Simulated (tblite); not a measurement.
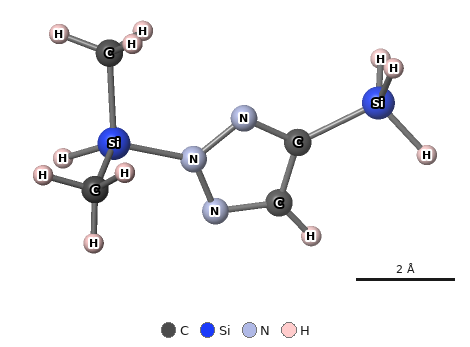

Fig. 1: The input geometry (ball-and-stick view, seen at a tilt). Bond lengths as drawn: C–C 1.39 Å, C–H 1.09 to 1.14 Å, C–N 1.34 to 1.35 Å, C–Si 1.84 to 1.88 Å, H–Si 1.46 to 1.49 Å, N–N 1.32 to 1.34 Å and N–Si 1.79 Å.

C$_{4}$H$_{11}$N$_{3}$Si$_{2}$: geometry relaxation

- system: C$_{4}$H$_{11}$N$_{3}$Si$_{2}$, SMILES C[SiH](C)n1ncc([SiH3])n1
- method: GFN2-xTB geometry optimisation, gas phase (tblite 0.8.0)

It belongs to a series of runs on one base structure; here: H replaced by SiHMe2.

**What the program printed**
```
step      E/eV     max force
  0    -717.45510    3.115
  1    -717.82683    0.887
  2    -717.90754    0.547
  3    -717.95168    0.472
  4    -717.99949    0.471
  5    -718.01871    0.407
  6    -718.03463    0.366
  7    -718.05260    0.326
  8    -718.07131    0.355
  9    -718.08384    0.246
 10    -718.09224    0.195
 11    -718.09984    0.214
 12    -718.10687    0.224
 13    -718.11221    0.163
 14    -718.11585    0.128
 15    -718.11895    0.127
 16    -718.12229    0.152
 17    -718.12540    0.151
 18    -718.12753    0.105
 19    -718.12882    0.072
 20    -718.12968    0.067
 21    -718.13042    0.068
 22    -718.13124    0.063
 23    -718.13219    0.075
 24    -718.13327    0.069
 25    -718.13437    0.091
 26    -718.13541    0.088
 27    -718.13640    0.073
 28    -718.13734    0.081
 29    -718.13814    0.062
 30    -718.13871    0.050
 31    -718.13915    0.052
 32    -718.13960    0.053
 33    -718.14016    0.060
 34    -718.14078    0.063
 35    -718.14139    0.059
 36    -718.14199    0.055
 37    -718.14264    0.083
 38    -718.14329    0.085
 39    -718.14375    0.053
 40    -718.14400    0.030
 41    -718.14418    0.037
 42    -718.14442    0.061
 43    -718.14472    0.067
 44    -718.14500    0.047
 45    -718.14519    0.034
 46    -718.14534    0.037
 47    -718.14553    0.055
 48    -718.14582    0.072
 49    -718.14621    0.070
 50    -718.14665    0.052
 51    -718.14709    0.053
 52    -718.14753    0.053
 53    -718.14804    0.063
 54    -718.14870    0.068
 55    -718.14943    0.068
 56    -718.15001    0.053
 57    -718.15039    0.051
 58    -718.15062    0.043
 59    -718.15084    0.037
 60    -718.15115    0.042
 61    -718.15147    0.041
 62    -718.15171    0.033
 63    -718.15185    0.024
 64    -718.15195    0.037
 65    -718.15207    0.033
 66    -718.15225    0.029
 67    -718.15240    0.031
 68    -718.15247    0.021
 69    -718.15254    0.017
 70    -718.15261    0.023
 71    -718.15270    0.024
 72    -718.15280    0.025
 73    -718.15291    0.021
 74    -718.15302    0.020
 75    -718.15312    0.021
 76    -718.15319    0.020
 77    -718.15326    0.018
 78    -718.15333    0.023
 79    -718.15341    0.030
 80    -718.15355    0.032
 81    -718.15372    0.026
 82    -718.15389    0.025
 83    -718.15401    0.021
 84    -718.15411    0.022
 85    -718.15421    0.026
 86    -718.15432    0.023
 87    -718.15441    0.030
 88    -718.15451    0.024
 89    -718.15458    0.023
 90    -718.15471    0.016
 91    -718.15478    0.023
 92    -718.15489    0.025
 93    -718.15496    0.020
 94    -718.15503    0.020
 95    -718.15509    0.020
 96    -718.15516    0.022
 97    -718.15525    0.025
 98    -718.15534    0.022
 99    -718.15543    0.023
100    -718.15550    0.027
101    -718.15557    0.018
102    -718.15565    0.023
103    -718.15578    0.027
104    -718.15594    0.030
105    -718.15609    0.024
106    -718.15617    0.022
107    -718.15624    0.015
108    -718.15630    0.020
109    -718.15645    0.020
110    -718.15656    0.017
111    -718.15663    0.014
112    -718.15666    0.025
113    -718.15668    0.018
114    -718.15673    0.018
115    -718.15679    0.012
116    -718.15682    0.009
```

**Trajectory as extended XYZ (Å, eV, eV/Å), 5 of the 117 frames kept, from step=0 to step=116**
```
20
Properties=species:S:1:pos:R:3:forces:R:3 step=0 energy=-717.45510
C    -2.7615   -1.3637   -0.0575   -1.8910  -0.7930   0.7270
Si   -1.8091    0.0999   -0.6539    0.4100   0.6840  -0.5980
C    -2.0403    1.5517    0.5258    1.0400   0.0560   0.5140
N    -0.0475   -0.1844   -0.7811    3.0770  -0.4050   0.2620
N     0.6253   -0.8830   -1.6813    0.5020  -1.0940  -1.7570
C     1.9455   -0.8402   -1.4017   -1.3160  -0.2960  -0.6440
C     2.0993   -0.0832   -0.2501   -1.9900   0.2170   0.1610
Si    3.6539    0.3366    0.6495    0.7160   0.2430   0.2480
N     0.8519    0.2793    0.0921   -0.2250   1.3190   1.6240
H    -2.5382   -1.5953    1.0095   -0.0310  -0.2510  -0.9540
H    -3.8532   -1.0368   -0.0464    1.2080  -0.4470  -0.0200
H    -2.7347   -2.2494   -0.7215    0.2120   0.4400   0.7210
H    -2.3832    0.5032   -1.9376    0.3340  -0.0590  -0.3270
H    -1.1162    2.1672    0.3961   -0.9870  -0.0790   0.3010
H    -2.9509    2.1357    0.2980    0.7200  -0.3850   0.4830
H    -1.9989    1.1498    1.5721   -0.3790   0.7510  -0.8620
H     2.7722   -1.3005   -1.9500   -1.0220   0.1150   0.0140
H     3.4467    0.3009    2.1009    0.0190  -0.0160  -0.1190
H     4.1442    1.6585    0.2104   -0.1310  -0.1000   0.0880
H     4.6895   -0.6357    0.2138   -0.2660   0.1010   0.1400
20
Properties=species:S:1:pos:R:3:forces:R:3 step=29 energy=-718.13814
C    -2.7310   -1.3759   -0.0694    0.0170   0.0210  -0.0090
Si   -1.7786    0.1519   -0.6722   -0.0180  -0.0020  -0.0240
C    -1.9643    1.5982    0.5360    0.0130   0.0100   0.0130
N    -0.0414   -0.2013   -0.6853   -0.0120  -0.0150  -0.0230
N     0.5185   -0.9063   -1.6573    0.0050   0.0180  -0.0120
C     1.8098   -0.8706   -1.4121    0.0100   0.0130   0.0070
C     2.0259   -0.1118   -0.2402    0.0250  -0.0140  -0.0160
Si    3.6130    0.3438    0.6357   -0.0050   0.0070   0.0300
N     0.8328    0.2853    0.1780   -0.0010  -0.0030  -0.0610
H    -2.4218   -1.6613    0.9333   -0.0040  -0.0210  -0.0120
H    -3.7962   -1.1675   -0.0395    0.0020  -0.0290   0.0010
H    -2.5777   -2.2305   -0.7218    0.0120   0.0100   0.0090
H    -2.0823    0.4685   -2.0745    0.0130   0.0080   0.0590
H    -1.1448    2.3014    0.4395    0.0310   0.0380  -0.0380
H    -2.8913    2.1380    0.3778   -0.0380  -0.0040  -0.0110
H    -1.9589    1.2441    1.5620   -0.0120  -0.0100   0.0480
H     2.5259   -1.3512   -2.0479   -0.0310  -0.0140   0.0300
H     3.3789    0.3150    2.0772    0.0170  -0.0020   0.0260
H     4.0474    1.6798    0.2177   -0.0160   0.0010  -0.0150
H     4.6309   -0.6387    0.2504   -0.0100  -0.0130  -0.0020
20
Properties=species:S:1:pos:R:3:forces:R:3 step=58 energy=-718.15062
C    -2.6424   -1.3947   -0.1025   -0.0030  -0.0080   0.0000
Si   -1.7964    0.2087   -0.6685   -0.0290  -0.0110   0.0190
C    -1.9764    1.6424    0.5565   -0.0060  -0.0040  -0.0040
N    -0.0556   -0.1134   -0.7304   -0.0140  -0.0200  -0.0090
N     0.4802   -0.9104   -1.6417    0.0080  -0.0130  -0.0120
C     1.7669   -0.9312   -1.3705    0.0020  -0.0040   0.0100
C     2.0048   -0.1105   -0.2462   -0.0070   0.0030   0.0140
Si    3.5888    0.3205    0.6458    0.0200  -0.0020  -0.0090
N     0.8285    0.3786    0.1181   -0.0140   0.0170  -0.0190
H    -2.3205   -1.6925    0.8927    0.0030   0.0210  -0.0020
H    -3.7224   -1.2857   -0.0813    0.0120   0.0000  -0.0010
H    -2.4044   -2.2104   -0.7799   -0.0070   0.0030   0.0030
H    -2.1713    0.5385   -2.0484    0.0320   0.0260   0.0120
H    -1.2326    2.4108    0.3677   -0.0160  -0.0060  -0.0060
H    -2.9585    2.0992    0.4860    0.0000  -0.0070   0.0110
H    -1.8383    1.3051    1.5804    0.0000   0.0020  -0.0120
H     2.4619   -1.5032   -1.9503   -0.0030   0.0060  -0.0030
H     3.3660    0.3016    2.0911    0.0020  -0.0020  -0.0170
H     4.0379    1.6462    0.2114    0.0060   0.0010   0.0100
H     4.5787   -0.6892    0.2574    0.0140  -0.0030   0.0150
20
Properties=species:S:1:pos:R:3:forces:R:3 step=87 energy=-718.15441
C    -2.6195   -1.3801   -0.1243   -0.0050  -0.0030  -0.0010
Si   -1.7920    0.2350   -0.6785    0.0110  -0.0070   0.0010
C    -2.0051    1.6396    0.5722   -0.0050   0.0110   0.0170
N    -0.0523   -0.0943   -0.7451    0.0030  -0.0030   0.0140
N     0.4701   -0.9464   -1.6144    0.0000   0.0240  -0.0030
C     1.7567   -0.9720   -1.3426   -0.0040  -0.0200   0.0160
C     2.0088   -0.1005   -0.2605   -0.0020   0.0120  -0.0040
Si    3.5972    0.3164    0.6321    0.0020   0.0030   0.0040
N     0.8404    0.4266    0.0764   -0.0010   0.0040   0.0070
H    -2.3057   -1.6613    0.8783   -0.0020   0.0000  -0.0020
H    -3.7011   -1.2900   -0.1181    0.0000  -0.0130  -0.0100
H    -2.3537   -2.1950   -0.7918   -0.0180  -0.0020   0.0030
H    -2.1546    0.6034   -2.0507   -0.0030   0.0030  -0.0090
H    -1.3698    2.4861    0.3286   -0.0230  -0.0130  -0.0050
H    -3.0349    1.9842    0.5949    0.0290   0.0070   0.0020
H    -1.7405    1.3163    1.5755    0.0060   0.0010  -0.0140
H     2.4417   -1.5844   -1.8917    0.0060  -0.0010  -0.0110
H     3.3560    0.3058    2.0746    0.0080  -0.0030   0.0000
H     4.0780    1.6338    0.2084   -0.0050  -0.0020  -0.0110
H     4.5752   -0.7127    0.2641    0.0040   0.0010   0.0040
20
Properties=species:S:1:pos:R:3:forces:R:3 step=116 energy=-718.15682
C    -2.6505   -1.3742   -0.1581   -0.0020   0.0010   0.0010
Si   -1.7877    0.2353   -0.6749   -0.0020  -0.0050  -0.0040
C    -2.0064    1.6332    0.5825    0.0020  -0.0010  -0.0050
N    -0.0497   -0.1083   -0.7081    0.0030  -0.0010  -0.0020
N     0.4712   -0.9576   -1.5808    0.0060  -0.0030   0.0010
C     1.7586   -0.9825   -1.3136   -0.0030   0.0040   0.0020
C     2.0134   -0.1091   -0.2333   -0.0010  -0.0010  -0.0030
Si    3.6168    0.3236    0.6249   -0.0030   0.0010  -0.0020
N     0.8453    0.4153    0.1095    0.0010  -0.0010   0.0000
H    -2.3742   -1.6626    0.8534   -0.0040  -0.0080  -0.0030
H    -3.7306   -1.2713   -0.1884    0.0000  -0.0010  -0.0010
H    -2.3756   -2.1903   -0.8204    0.0020   0.0050   0.0050
H    -2.1188    0.6190   -2.0520    0.0000   0.0020   0.0060
H    -1.4820    2.5300    0.2678    0.0020   0.0050  -0.0010
H    -3.0547    1.8855    0.7070    0.0020   0.0030   0.0040
H    -1.6096    1.3520    1.5539    0.0010  -0.0040   0.0000
H     2.4433   -1.5912   -1.8677   -0.0020  -0.0010   0.0000
H     3.4126    0.3473    2.0725   -0.0040   0.0000   0.0000
H     4.0845    1.6290    0.1523    0.0020   0.0040   0.0000
H     4.5888   -0.7125    0.2607    0.0010  -0.0010   0.0030
```

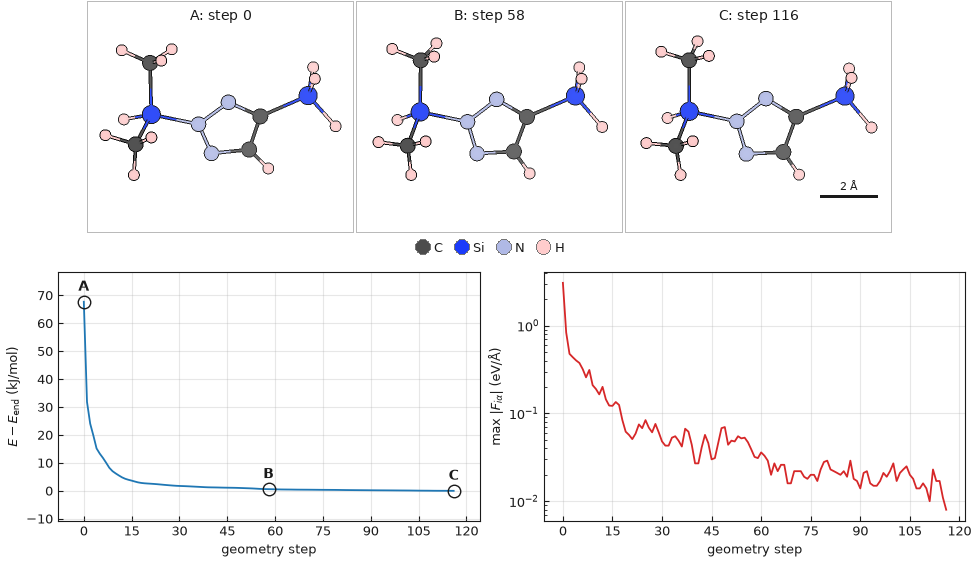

Fig. 2: Frames of the relaxation (ball-and-stick view, seen at a tilt) above the curves, on which the letters mark them (steps are counted from 0).

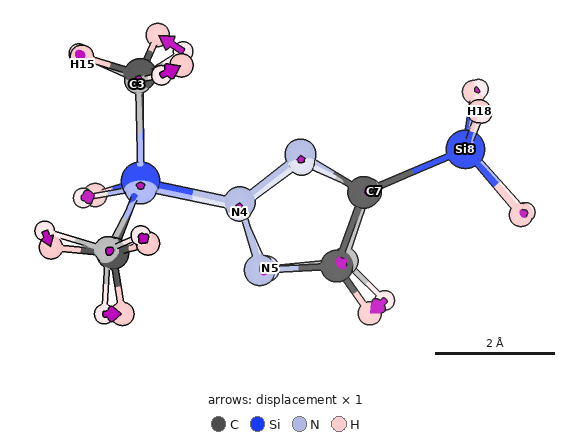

Fig. 3: Start (faint) and end (solid) with the displacements as pink arrows, at true length (ball-and-stick view, seen at a tilt). The two geometries are laid on each other by the best rigid fit. H14 moves most after the best rigid fit: 0.53 Å. Largest moves by element: H 0.53 Å, C 0.25 Å, N 0.20 Å, Si 0.14 Å. Among the contacts that change: C1–H11 1.140 → 1.085 Å, C1–Si2 1.845 → 1.898 Å, N5–C6 1.350 → 1.315 Å, C3–H14 1.118 → 1.085 Å. Among the angles that change: Si2–N4–N5 129.3° → 121.5°, C1–Si2–N4 113.9° → 106.7°, C3–Si2–H13 106.8° → 113.8°. Over 116 geometry steps the energy falls by 67.7 kJ/mol. Largest force component: 3.1 eV/Å at the start, 0.008 eV/Å at the end. (Atoms are counted from 1 in the order of the input.)

The run was set up as follows.

**Input file**
```
{"job": {"kind": "relax", "xc": "GFN2-xTB", "basis": "xTB"}, "charge": 0, "multiplicity": 1}
C     -2.761500    -1.363700    -0.057500
Si    -1.809100     0.099900    -0.653900
C     -2.040300     1.551700     0.525800
N     -0.047500    -0.184400    -0.781100
N      0.625300    -0.883000    -1.681300
C      1.945500    -0.840200    -1.401700
C      2.099300    -0.083200    -0.250100
Si     3.653900     0.336600     0.649500
N      0.851900     0.279300     0.092100
H     -2.538200    -1.595300     1.009500
H     -3.853200    -1.036800    -0.046400
H     -2.734700    -2.249400    -0.721500
H     -2.383200     0.503200    -1.937600
H     -1.116200     2.167200     0.396100
H     -2.950900     2.135700     0.298000
H     -1.998900     1.149800     1.572100
H      2.772200    -1.300500    -1.950000
H      3.446700     0.300900     2.100900
H      4.144200     1.658500     0.210400
H      4.689500    -0.635700     0.213800
```

The first line tells a small driver script what to run in tblite; the rest is the geometry in Å.

Launch command:
```bash
OMP_NUM_THREADS=1 python <driver script> task.json out
```

**Key numbers**

```csv
quantity,value
outcome,converged
total energy,−718.1568 eV
hardware,"1 CPU thread, shared host"
wall time,1.1 s
peak memory,0.18 GiB
```

Hardware used: one thread of Arm Neoverse V1. The machine was shared with other jobs.
